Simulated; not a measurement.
**Cs2Si3: a trial structure relaxed**

Aim: relax Cs2Si3 from this start, Ga3Ni2 type (P-3m1, No. 164), and see where it ends.

Method: DFT PBE, scalar-relativistic, plane waves, PAW.

1 further run of the same task is left out (it didn't finish).

## 1. The structure to begin with

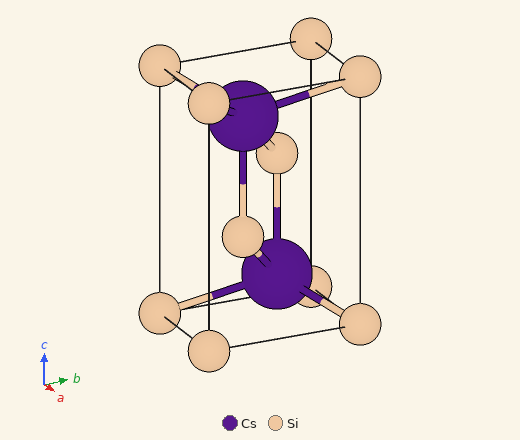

Start, viewed slightly off an axis; caesium purple, silicon light orange. Atoms on the faces are drawn again on the opposite ones.

Coordinates:

```xyz
5
Lattice="4.9935 0.0000 0.0000 -2.4967 4.3245 0.0000 0.0000 0.0000 6.0292" Properties=species:S:1:pos:R:3 pbc="T T T"
Cs    0.0000    2.8830    0.8320
Cs    2.4967    1.4415    5.1971
Si    0.0000    0.0000    0.0000
Si    0.0000    2.8830    3.7682
Si    2.4967    1.4415    2.2609
```

## 2. Quick check of gap, pressure and forces

input.yaml reads:

```yaml
crystal:
  lattice:
    - [4.9934834536, 0.0, 0.0]
    - [-2.4967417268, 4.3244835242, 0.0]
    - [0.0, 0.0, 6.0291707706]
  atoms:
    - { symbol: Cs, position: [0.3333333333, 0.6666666667, 0.138] }
    - { symbol: Cs, position: [0.6666666667, 0.3333333333, 0.862] }
    - { symbol: Si, position: [0.0, 0.0, 0.0] }
    - { symbol: Si, position: [0.3333333333, 0.6666666667, 0.625] }
    - { symbol: Si, position: [0.6666666667, 0.3333333333, 0.375] }
basis:
  ecutwfc: 420
kpoints:
  mp_grid: { grid: [6, 6, 4] }
hamiltonian:
  xc: pbe
scf:
  occupations: { method: gaussian, width: 0.1 }
  lower_state_search: "off"
output:
  forces: true
  stress: true
  eigenvalues: true
```

The run is started by

```
> dft run input.yaml --threads 1 --pin off --max-ram 2560MiB --backend cpu --events-out ev --progress --plain --runs-dir out
```

The program printed (excerpt; [...] marks lines left out):

```text
Warning: RAYON_NUM_THREADS=1 ignored (pool sized by the plan → 1); use --threads N
[...]
Pseudopotentials: kind: paw
Pseudopotential: Cs, paw, valence charge 9, recommended cutoff 420 eV (normal), Cs.paw
Pseudopotential: Si, paw, valence charge 4, recommended cutoff 420 eV (normal), Si.paw
Functional definition: PBE
[...]
Crystal: 5 atoms, lattice volume = 130.195 Å³
Basis set: ecut = 420 eV, 2559 PW (Γ), exchange–correlation on 72×72×90 points (8 copies of the dense FFT grid, shifted against one another)
Bands: 20, of which v1, the nominal top of the filled ones, is band 15 counted from 1 (14 counted from 0)
Symmetry: 12 space group operations
Space group: P-3m1 (ITA 164), of the structure as read, at distance tolerance 5.1e-5 Å
k-points: 24 of 144
[...]
SCF iter   1: F=—  HF=-13240.460899 eV  |F-HF|=—  |Δ(HF+E_count)|=         —  Δρ=6.72e-3  dr2=1.94e-1  ethr=1.77e-3  ⟨swp⟩=8.0  Hψ=2936  notcnv=0
[...]
SCF iter   7: F=-13240.426215 eV  HF=-13240.426214 eV  |F-HF|=5.56e-8  |Δ(HF+E_count)|=   1.27e-7  Δρ=4.86e-6  dr2=8.88e-8  ethr=3.33e-10  ⟨swp⟩=6.2  Hψ=2259  notcnv=0
[...]
SCF converged after 7 iterations
Free energy (F): -13240.426215 eV
[...]
E sigma→0 (E₀):  -13240.413174 eV
Entropy (-TS):   -0.026080 eV (-5.216 meV/atom)
Fermi energy:    7.913853 eV
[...]
--- Forces (eV/Å), atoms counted from 1 ---
  atom   1  Cs    -0.00000000     0.00000000     0.76554312
  atom   2  Cs     0.00000000    -0.00000000    -0.76554312
  atom   3  Si    -0.00000000     0.00000000     0.00000000
  atom   4  Si     0.00000000    -0.00000000    -0.68150217
  atom   5  Si     0.00000000     0.00000000     0.68150217
[...]
--- Stress (GPa, compression-positive) ---
        9.076379       0.000000      -0.000000
        0.000000       9.076379       0.000000
       -0.000000       0.000000      14.543055
  P = ⅓ Tr σ = 10.8986 GPa (108.986 kbar)
--- Band table (eV; the first three rows and the last of 24) ---
  k-point 0: bands = ["-14.4731", "-13.5139", "-2.2172", "-1.9030", "-1.9030", "-1.3608", "-0.6607", "-0.6607", "0.0556", "2.1297", "2.4764", "6.2464", "6.2464", "7.3112", "7.3112", "8.0869", "8.9268", "10.1612", "10.1612", "10.2269"]
[...]
```

It took 9.8 s on 1 thread of AMD EPYC (Zen 3), shared host; peak memory 0.41 GiB.

The probe gives pressure 10.9 GPa, largest force 0.77 eV/Å, gap on this mesh none (metal). With stress or forces this large, a rough relaxation on a coarse mesh goes ahead of the careful one.

## 3. Coarse relaxation

input.yaml, as its differences from that of step 2:

```diff
@@ -24 +24,6 @@
   eigenvalues: true
+relax:
+  adjacent_minimum: "off"
+  f_tol: 0.04
+  max_steps: 70
+  cell: { stress_tol: 0.4 }
```

The run is started by

```
> dft run input.yaml --threads 1 --pin off --max-ram 2560MiB --backend cpu --events-out ev --progress --plain --runs-dir out
```

The program printed:

```text
Warning: RAYON_NUM_THREADS=1 ignored (pool sized by the plan → 1); use --threads N
Engine: dft, x86_64-unknown-linux-gnu
[... 4 set-up lines as earlier in the session ...]
  parameter kappa = 0.804
  parameter beta = 0.06672455060314922
  exchange = pbe_x(kappa = kappa, mu = beta*pi^2/3)
  correlation = pbe_c(beta = beta)
Crystal: 5 atoms, lattice volume = 130.195 Å³
Basis set: ecut = 420 eV, 2559 PW (Γ), exchange–correlation on 72×72×90 points (8 copies of the dense FFT grid, shifted against one another)
Bands: 20, of which v1, the nominal top of the filled ones, is band 15 counted from 1 (14 counted from 0)
[... 2 set-up lines as earlier in the session ...]
k-points: 24 of 144
Non-local potential: Cs, projectors of the file, l = 0: 3, l = 1: 2, l = 2: 2, l = 3: 2
Non-local potential: Si, projectors of the file, l = 0: 2, l = 1: 2, l = 2: 2
PAW form: soft (Blöchl's): semilocal exchange-correlation on the pseudo side does not see the compensation charge
PAW one-centre angular grid: Cs, 194 points (default); XC on 64 Gauss nodes
PAW one-centre angular grid: Si, 110 points (default); XC on 64 Gauss nodes
Initial density: superposition of atomic densities (neutral atoms: chi_scale 0, normalization atom), corrected by the library's trained network
Initial wavefunctions: pseudopotential atomic-orbital guess
Functional: x = pbe(κ = 0.804, μ = 0.2195149727645171), c = pbe(β = 0.06672455060314922)
SCF iter   1: F=—  HF=-13240.460899 eV  |F-HF|=—  |Δ(HF+E_count)|=         —  Δρ=6.72e-3  dr2=1.94e-1  ethr=1.77e-3  ⟨swp⟩=8.0  Hψ=2936  notcnv=0
preconditioner: auto → Kerker (q_TF=auto, 2.136 Å⁻¹)  [metal: Δε(μ)=0.015 eV  Ē_g=7.576 eV  σ=0.100 eV  W_gap=0.08  n_scr=22 (ndim 8)  ℏωp=16.6 eV  f_vac=0.004  D(μ)=5.18/eV (n_scr^D=40)]
SCF iter   2: F=—  HF=-13240.432666 eV  |F-HF|=—  |Δ(HF+E_count)|=   2.82e-2  Δρ=2.94e-3  dr2=2.40e-2  ethr=6.46e-4  ⟨swp⟩=1.2  Hψ=676  notcnv=0
SCF iter   3: F=—  HF=-13240.427334 eV  |F-HF|=—  |Δ(HF+E_count)|=   5.33e-3  Δρ=1.26e-3  dr2=4.98e-3  ethr=8.01e-5  ⟨swp⟩=2.5  Hψ=817  notcnv=0
SCF iter   4: F=—  HF=-13240.426272 eV  |F-HF|=—  |Δ(HF+E_count)|=   1.06e-3  Δρ=2.91e-4  dr2=2.41e-4  ethr=1.66e-5  ⟨swp⟩=2.8  Hψ=834  notcnv=0
SCF iter   5: F=—  HF=-13240.426222 eV  |F-HF|=—  |Δ(HF+E_count)|=   4.99e-5  Δρ=5.16e-5  dr2=5.56e-6  ethr=8.02e-7  ⟨swp⟩=2.0  Hψ=829  notcnv=0
SCF iter   6: F=—  HF=-13240.426214 eV  |F-HF|=—  |Δ(HF+E_count)|=   7.27e-6  Δρ=1.25e-5  dr2=5.43e-7  ethr=1.85e-8  ⟨swp⟩=2.8  Hψ=852  notcnv=0  defer=1
SCF iter   7: F=-13240.426215 eV  HF=-13240.426214 eV  |F-HF|=5.57e-8  |Δ(HF+E_count)|=   1.27e-7  Δρ=4.86e-6  dr2=8.87e-8  ethr=3.33e-10  ⟨swp⟩=6.2  Hψ=2262  notcnv=0
SCF 1 converged in 7 iterations: F = -13240.426215 eV  dr2 = 8.87e-8
relax step   1: F+E_penalty+E_count = -13240.42621455 eV  Δ(F+E_penalty+E_count) = +0.000e0 eV  max|allowed force component| = 7.655e-1 eV/Å  Δτ_max = 0.0000 Å  P = +10.899 GPa  Ω = 130.195 Å³  (7 SCF iters, dr2 threshold 1.00e-7 eV, accepted)
[... from here on, the SCF cycles and remarks between the steps are left out ...]
relax step   2: F+E_penalty+E_count = -13241.30307896 eV  Δ(F+E_penalty+E_count) = -8.769e-1 eV  max|allowed force component| = 1.640e-1 eV/Å  Δτ_max = 0.0649 Å  P = +5.907 GPa  Ω = 144.536 Å³  energy of the carried Pulay correction = -6.823e-4 eV  (7 SCF iters, dr2 threshold 5.00e-7 eV, accepted)
relax step   3: F+E_penalty+E_count = -13241.72516018 eV  Δ(F+E_penalty+E_count) = -4.221e-1 eV  max|allowed force component| = 1.640e-1 eV/Å  Δτ_max = 0.0330 Å  P = +3.007 GPa  Ω = 157.645 Å³  energy of the carried Pulay correction = -1.247e-3 eV  (7 SCF iters, dr2 threshold 5.00e-7 eV, accepted)
relax step   4: F+E_penalty+E_count = -13241.94579947 eV  Δ(F+E_penalty+E_count) = -2.206e-1 eV  max|allowed force component| = 1.055e-1 eV/Å  Δτ_max = 0.0450 Å  P = +1.316 GPa  Ω = 169.500 Å³  energy of the carried Pulay correction = -1.715e-3 eV  (7 SCF iters, dr2 threshold 5.00e-7 eV, accepted)
relax step   5: F+E_penalty+E_count = -13242.07323244 eV  Δ(F+E_penalty+E_count) = -1.274e-1 eV  max|allowed force component| = 3.963e-2 eV/Å  Δτ_max = 0.0853 Å  P = +0.949 GPa  Ω = 172.926 Å³  energy of the carried Pulay correction = -1.844e-3 eV  (6 SCF iters, dr2 threshold 5.00e-7 eV, accepted)
relax step   6: F+E_penalty+E_count = -13242.17793993 eV  Δ(F+E_penalty+E_count) = -1.047e-1 eV  max|allowed force component| = 1.118e-1 eV/Å  Δτ_max = 0.0458 Å  P = +0.768 GPa  Ω = 175.147 Å³  energy of the carried Pulay correction = -1.926e-3 eV  (6 SCF iters, dr2 threshold 5.00e-7 eV, accepted)
relax step   7: F+E_penalty+E_count = -13242.28784360 eV  Δ(F+E_penalty+E_count) = -1.099e-1 eV  max|allowed force component| = 2.372e-2 eV/Å  Δτ_max = 0.0732 Å  P = +0.592 GPa  Ω = 178.593 Å³  energy of the carried Pulay correction = -2.051e-3 eV  (6 SCF iters, dr2 threshold 5.00e-7 eV, accepted)
relax step   8: F+E_penalty+E_count = -13242.41029679 eV  Δ(F+E_penalty+E_count) = -1.225e-1 eV  max|allowed force component| = 9.802e-3 eV/Å  Δτ_max = 0.0555 Å  P = +0.572 GPa  Ω = 180.497 Å³  energy of the carried Pulay correction = -2.119e-3 eV  (6 SCF iters, dr2 threshold 5.00e-7 eV, accepted)
relax step   9: F+E_penalty+E_count = -13242.55535337 eV  Δ(F+E_penalty+E_count) = -1.451e-1 eV  max|allowed force component| = 4.172e-2 eV/Å  Δτ_max = 0.0510 Å  P = +0.612 GPa  Ω = 181.479 Å³  energy of the carried Pulay correction = -2.154e-3 eV  (6 SCF iters, dr2 threshold 5.00e-7 eV, accepted)
relax step  10: F+E_penalty+E_count = -13242.73089637 eV  Δ(F+E_penalty+E_count) = -1.755e-1 eV  max|allowed force component| = 6.618e-2 eV/Å  Δτ_max = 0.0377 Å  P = +0.635 GPa  Ω = 181.622 Å³  energy of the carried Pulay correction = -2.159e-3 eV  (6 SCF iters, dr2 threshold 5.00e-7 eV, accepted)
relax step  11: F+E_penalty+E_count = -13242.93980193 eV  Δ(F+E_penalty+E_count) = -2.089e-1 eV  max|allowed force component| = 1.303e-1 eV/Å  Δτ_max = 0.0331 Å  P = +0.685 GPa  Ω = 180.814 Å³  energy of the carried Pulay correction = -2.130e-3 eV  (6 SCF iters, dr2 threshold 5.00e-7 eV, accepted)
relax step  12: F+E_penalty+E_count = -13243.18777870 eV  Δ(F+E_penalty+E_count) = -2.480e-1 eV  max|allowed force component| = 2.382e-1 eV/Å  Δτ_max = 0.0421 Å  P = +0.846 GPa  Ω = 179.176 Å³  energy of the carried Pulay correction = -2.072e-3 eV  (7 SCF iters, dr2 threshold 5.00e-7 eV, accepted)
relax step  13: F+E_penalty+E_count = -13243.53320706 eV  Δ(F+E_penalty+E_count) = -3.454e-1 eV  max|allowed force component| = 4.027e-1 eV/Å  Δτ_max = 0.0553 Å  P = +1.073 GPa  Ω = 176.951 Å³  energy of the carried Pulay correction = -1.992e-3 eV  (7 SCF iters, dr2 threshold 5.00e-7 eV, accepted)
relax step  14: F+E_penalty+E_count = -13243.95732884 eV  Δ(F+E_penalty+E_count) = -4.241e-1 eV  max|allowed force component| = 1.677e-1 eV/Å  Δτ_max = 0.0704 Å  P = +0.991 GPa  Ω = 173.810 Å³  energy of the carried Pulay correction = -1.877e-3 eV  (7 SCF iters, dr2 threshold 5.00e-7 eV, accepted)
relax step  15: F+E_penalty+E_count = -13244.39789805 eV  Δ(F+E_penalty+E_count) = -4.406e-1 eV  max|allowed force component| = 2.233e-1 eV/Å  Δτ_max = 0.0406 Å  P = +1.041 GPa  Ω = 167.872 Å³  energy of the carried Pulay correction = -1.653e-3 eV  (7 SCF iters, dr2 threshold 5.00e-7 eV, accepted)
relax step  16: F+E_penalty+E_count = -13244.75212562 eV  Δ(F+E_penalty+E_count) = -3.542e-1 eV  max|allowed force component| = 5.917e-1 eV/Å  Δτ_max = 0.0810 Å  P = +1.665 GPa  Ω = 162.050 Å³  energy of the carried Pulay correction = -1.425e-3 eV  (7 SCF iters, dr2 threshold 5.00e-7 eV, accepted)
relax step  17: F+E_penalty+E_count = -13245.13231276 eV  Δ(F+E_penalty+E_count) = -3.802e-1 eV  max|allowed force component| = 2.897e-1 eV/Å  Δτ_max = 0.0576 Å  P = +1.564 GPa  Ω = 156.871 Å³  energy of the carried Pulay correction = -1.215e-3 eV  (7 SCF iters, dr2 threshold 5.00e-7 eV, accepted)
relax step  18: F+E_penalty+E_count = -13245.36173637 eV  Δ(F+E_penalty+E_count) = -2.294e-1 eV  max|allowed force component| = 1.278e-1 eV/Å  Δτ_max = 0.0514 Å  P = +1.781 GPa  Ω = 153.531 Å³  energy of the carried Pulay correction = -1.075e-3 eV  (7 SCF iters, dr2 threshold 5.00e-7 eV, accepted)
relax step  19: F+E_penalty+E_count = -13245.48159426 eV  Δ(F+E_penalty+E_count) = -1.199e-1 eV  max|allowed force component| = 8.206e-2 eV/Å  Δτ_max = 0.0070 Å  P = +1.088 GPa  Ω = 154.374 Å³  energy of the carried Pulay correction = -1.111e-3 eV  (6 SCF iters, dr2 threshold 5.00e-7 eV, accepted)
relax step  20: F+E_penalty+E_count = -13245.52253513 eV  Δ(F+E_penalty+E_count) = -4.094e-2 eV  max|allowed force component| = 1.265e-1 eV/Å  Δτ_max = 0.0169 Å  P = +0.053 GPa  Ω = 157.943 Å³  energy of the carried Pulay correction = -1.259e-3 eV  (6 SCF iters, dr2 threshold 5.00e-7 eV, accepted)
relax step  21: F+E_penalty+E_count = -13245.52287389 eV  Δ(F+E_penalty+E_count) = -3.388e-4 eV  max|allowed force component| = 1.136e-1 eV/Å  Δτ_max = 0.0136 Å  P = -0.187 GPa  Ω = 158.233 Å³  energy of the carried Pulay correction = -1.271e-3 eV  (6 SCF iters, dr2 threshold 5.00e-7 eV, accepted)
relax step  22: F+E_penalty+E_count = -13245.52465895 eV  Δ(F+E_penalty+E_count) = -1.785e-3 eV  max|allowed force component| = 1.924e-3 eV/Å  Δτ_max = 0.0062 Å  P = +0.012 GPa  Ω = 157.651 Å³  energy of the carried Pulay correction = -1.247e-3 eV  (6 SCF iters, dr2 threshold 5.00e-7 eV, accepted)
relax step  23: F+E_penalty+E_count = -13246.44213812 eV  Δ(F+E_penalty+E_count) = -9.175e-1 eV  max|allowed force component| = 4.515e-2 eV/Å  Δτ_max = 0.0000 Å  P = +2.018 GPa  Ω = 157.651 Å³  stress off target by 5.91e0 GPa  SCF on the basis re-selected at this cell (its energy is not comparable with the rows above)  (8 SCF iters)
relax step  24: F+E_penalty+E_count = -13246.56608209 eV  Δ(F+E_penalty+E_count) = -1.239e-1 eV  max|allowed force component| = 3.036e-2 eV/Å  Δτ_max = 0.0075 Å  P = +1.303 GPa  Ω = 160.991 Å³  energy of the carried Pulay correction = -1.841e-4 eV  (6 SCF iters, dr2 threshold 5.00e-7 eV, accepted)
relax step  25: F+E_penalty+E_count = -13246.64100656 eV  Δ(F+E_penalty+E_count) = -7.492e-2 eV  max|allowed force component| = 3.931e-2 eV/Å  Δτ_max = 0.0064 Å  P = +0.676 GPa  Ω = 164.346 Å³  energy of the carried Pulay correction = -4.105e-4 eV  (6 SCF iters, dr2 threshold 5.00e-7 eV, accepted)
relax step  26: F+E_penalty+E_count = -13246.67276072 eV  Δ(F+E_penalty+E_count) = -3.175e-2 eV  max|allowed force component| = 1.137e-2 eV/Å  Δτ_max = 0.0064 Å  P = +0.100 GPa  Ω = 168.134 Å³  energy of the carried Pulay correction = -7.249e-4 eV  (6 SCF iters, dr2 threshold 5.00e-7 eV, accepted)
relax step  27: F+E_penalty+E_count = -13246.67463318 eV  Δ(F+E_penalty+E_count) = -1.872e-3 eV  max|allowed force component| = 7.494e-3 eV/Å  Δτ_max = 0.0020 Å  P = -0.016 GPa  Ω = 169.030 Å³  energy of the carried Pulay correction = -8.104e-4 eV  (5 SCF iters, dr2 threshold 5.00e-7 eV, accepted)
relax step  28: F+E_penalty+E_count = -13246.67616522 eV  Δ(F+E_penalty+E_count) = -1.532e-3 eV  max|allowed force component| = 7.817e-3 eV/Å  Δτ_max = 0.0000 Å  P = -0.010 GPa  Ω = 169.030 Å³  stress off target by 2.34e-2 GPa  SCF on the basis re-selected at this cell (its energy is not comparable with the rows above)  (5 SCF iters)
basis re-selected at this cell: Δ(F+E_penalty+E_count) = -1.532e-3 eV, ΔP = +0.005 GPa vs the last step (what re-selecting the basis moved, of the pressure what is left beyond the Pulay correction that the steps carried, after the strain that the cell walked since its last selection, with what the two solves' SCF thresholds leave and, on support functions, any second-order correction that the steps lacked; it is no measure of the basis error at this ecutwfc). The dense FFT grid was sized anew with the basis: this SCF ran on 27×27×90 points, the steps before it on 27×27×80, so part of this shift can come from that change (see relax.cell in the input reference). This SCF's stress stands 2.34e-2 GPa from its target on what of the cell is left free (relax.cell.stress_tol is 4.00e-1 GPa) and its largest allowed force component is 7.82e-3 eV/Å (relax.f_tol is 4.00e-2 eV/Å): within both
SCF converged after 5 iterations
Free energy (F): -13246.676165 eV
Harris-Foulkes:  -13246.676165 eV  (|F-HF|=4.37e-11)
Internal energy: -13246.656535 eV  (E = F + TS)
E sigma→0 (E₀):  -13246.666350 eV
Entropy (-TS):   -0.019630 eV (-3.926 meV/atom)
Fermi energy:    5.958864 eV
--- Per-component energies (eV) ---
  E_band       = -83.554106
  E_kinetic    = 400.288279
  E_local      = -557.211073  (includes V_loc(G=0)·N_el)
  E_nonlocal   = 137.942798
  E_hartree    = 186.390589
  E_xc         = -511.674699
  E_vxc        = -389.769944  (∫ρ·V_xc dr)
  E_paw        = -11670.447486  (= ΣΔE_a)
  E_vpaw       = -47.585405  (= ΣTr[D̂ρ^β])
  E_aug_tail   = 0.000018  (compensation charges beyond the density's cutoff)
  E_ewald      = -1231.944961
  E_smearing   = -0.019630  (= −TS)
  E_closure    = 0.000000  (closes the sum)
  Σ components = -13246.676165   (vs F -13246.676165, Δ=0.00e0)
--- Forces (eV/Å), atoms counted from 1 ---
  atom   1  Cs     0.00000000     0.00000000     0.00361396
  atom   2  Cs     0.00000000    -0.00000000    -0.00361396
  atom   3  Si     0.00000000    -0.00000000     0.00000000
  atom   4  Si     0.00000000    -0.00000000    -0.00781675
  atom   5  Si     0.00000000     0.00000000     0.00781675
  max |Σ_I F_I| component: 1.64e-32 eV/Å
--- Stress (GPa, compression-positive) ---
       -0.023353      -0.000000       0.000000
       -0.000000      -0.023353       0.000000
        0.000000       0.000000       0.015310
  P = ⅓ Tr σ = -0.0105 GPa (-0.105 kbar)
--- Band table (eV; the first three rows and the last of 24) ---
  k-point 0: bands = ["-16.9898", "-16.9885", "-5.1212", "-3.8678", "-3.7442", "-3.0264", "-3.0264", "-3.0258", "-3.0258", "-0.7490", "2.1643", "4.8979", "4.8979", "5.2109", "6.2464", "7.1120", "8.0796", "8.4771", "8.4771", "8.4938"]
  k-point 1: bands = ["-16.9897", "-16.9886", "-5.1145", "-3.9849", "-3.6195", "-3.0263", "-3.0263", "-3.0259", "-3.0259", "-0.7857", "2.2312", "4.8979", "4.8979", "5.0090", "6.5324", "7.1132", "7.8277", "8.4911", "8.4911", "8.5879"]
  k-point 2: bands = ["-16.9895", "-16.9887", "-5.1076", "-4.0508", "-3.5459", "-3.0262", "-3.0262", "-3.0260", "-3.0260", "-0.8220", "2.3006", "4.8469", "4.8978", "4.8978", "6.8510", "7.1258", "7.5275", "8.5075", "8.5075", "8.6454"]
  k-point 23: bands = ["-16.7160", "-16.7160", "-4.2943", "-4.2740", "-4.2740", "-4.2709", "-3.4369", "-3.4369", "-1.6877", "-1.6877", "0.3401", "1.6488", "4.9622", "4.9622", "5.2055", "5.2055", "5.9511", "7.7709", "9.4765", "9.6228"]
--- Relaxed structure (26 steps of the walk, 26 accepted, 2 SCFs on fresh bases) ---
  F+E_penalty+E_count = -13246.67616522 eV   max|allowed force component| = 7.817e-3 eV/Å   (the final SCF, on the basis selected at the relaxed cell)
  cell:  # Å, volume = 169.0305 Å³
    - [3.9219847139888206, -1.0625930689495837e-32, 1.834238035686782e-33]
    - [-1.9609923569944103, 3.396538395568564, 1.0548079641471999e-33]
    - [2.214673274446539e-33, 2.749249582071565e-33, 12.6888576578144]
  atoms:
    - { symbol: Cs, position: [0.33333333333333337, 0.6666666666666667, 0.22740914261955922] }
    - { symbol: Cs, position: [0.6666666666666667, 0.33333333333333337, 0.7725908573804409] }
    - { symbol: Si, position: [5.423099864250993e-35, 9.94625952069753e-35, -1.1508869408282986e-18] }
    - { symbol: Si, position: [0.33333333333333337, 0.6666666666666667, 0.5264359200152087] }
    - { symbol: Si, position: [0.6666666666666667, 0.33333333333333337, 0.47356407998479155] }
```

It took 5.4 min on 1 thread of AMD EPYC (Zen 3), shared host; peak memory 0.44 GiB.

Step by step:

| step | E - E(step 1) (eV/cell) | largest force component (eV/Å) | pressure (GPa) | volume (Å³) |
| --- | --- | --- | --- | --- |
| 1 | 0.0000 | 0.7655 | 10.90 | 130.20 |
| 2 | -0.8769 | 0.1640 | 5.91 | 144.54 |
| 3 | -1.2989 | 0.1640 | 3.01 | 157.64 |
| 4 | -1.5196 | 0.1055 | 1.32 | 169.50 |
| 5 | -1.6470 | 0.0396 | 0.95 | 172.93 |
| 6 | -1.7517 | 0.1118 | 0.77 | 175.15 |
| 7 | -1.8616 | 0.0237 | 0.59 | 178.59 |
| 8 | -1.9841 | 0.0098 | 0.57 | 180.50 |
| 9 | -2.1291 | 0.0417 | 0.61 | 181.48 |
| 10 | -2.3047 | 0.0662 | 0.63 | 181.62 |
| 11 | -2.5136 | 0.1303 | 0.69 | 180.81 |
| 12 | -2.7616 | 0.2382 | 0.85 | 179.18 |
| 13 | -3.1070 | 0.4027 | 1.07 | 176.95 |
| 14 | -3.5311 | 0.1677 | 0.99 | 173.81 |
| 15 | -3.9717 | 0.2233 | 1.04 | 167.87 |
| 16 | -4.3259 | 0.5917 | 1.67 | 162.05 |
| 17 | -4.7061 | 0.2897 | 1.56 | 156.87 |
| 18 | -4.9355 | 0.1278 | 1.78 | 153.53 |
| 19 | -5.0554 | 0.0821 | 1.09 | 154.37 |
| 20 | -5.0963 | 0.1265 | 0.05 | 157.94 |
| 21 | -5.0967 | 0.1136 | -0.19 | 158.23 |
| 22 | -5.0984 | 0.0019 | 0.01 | 157.65 |
| 23 | -6.0159 | 0.0452 | 2.02 | 157.65 |
| 24 | -6.1399 | 0.0304 | 1.30 | 160.99 |
| 25 | -6.2148 | 0.0393 | 0.68 | 164.35 |
| 26 | -6.2465 | 0.0114 | 0.10 | 168.13 |
| 27 | -6.2484 | 0.0075 | -0.02 | 169.03 |
| 28 | -6.2500 | 0.0078 | -0.01 | 169.03 |

Step 1 is the start. Steps 23, 28 each repeat the geometry before them on a plane-wave basis chosen anew, so the energy can jump there without any move.

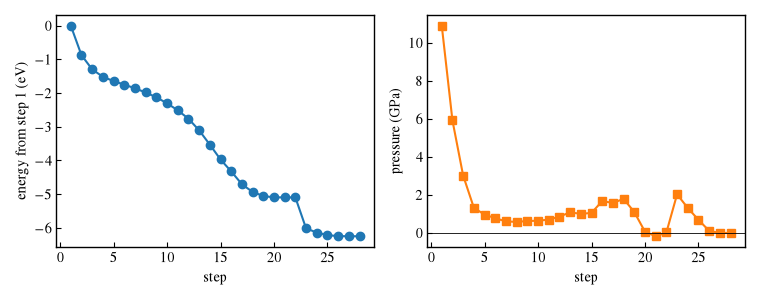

Energy and pressure along the relaxation.

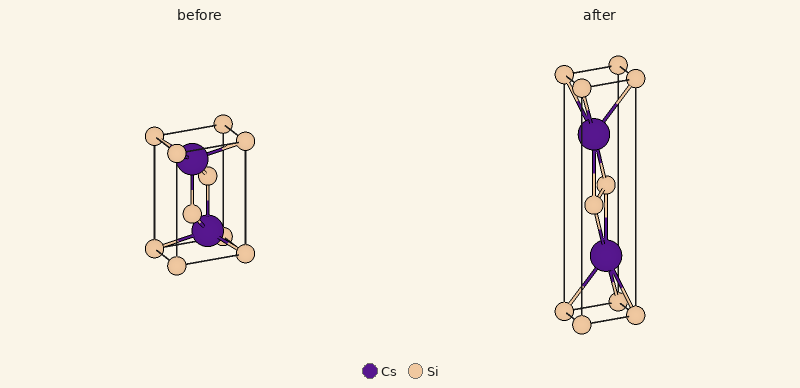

The structure before (left) and after (right) the relaxation, drawn at the same scale.

|  | before | after | change |
| --- | --- | --- | --- |
| a (Å) | 4.993 | 3.922 | -21.5 % |
| b (Å) | 4.993 | 3.922 | -21.5 % |
| c (Å) | 6.029 | 12.689 | +110.5 % |
| volume (Å³/atom) | 26.04 | 33.81 | +29.8 % |
| shortest distance (Å) | 2.936 | 2.362 | -19.6 % |
| space group (0.01 Å) | P-3m1 | P-3m1 | same |

Forces and stress were held to the start's 12 operations: a distortion of lower symmetry was not tested.

(Continued in part 2 of 2.)
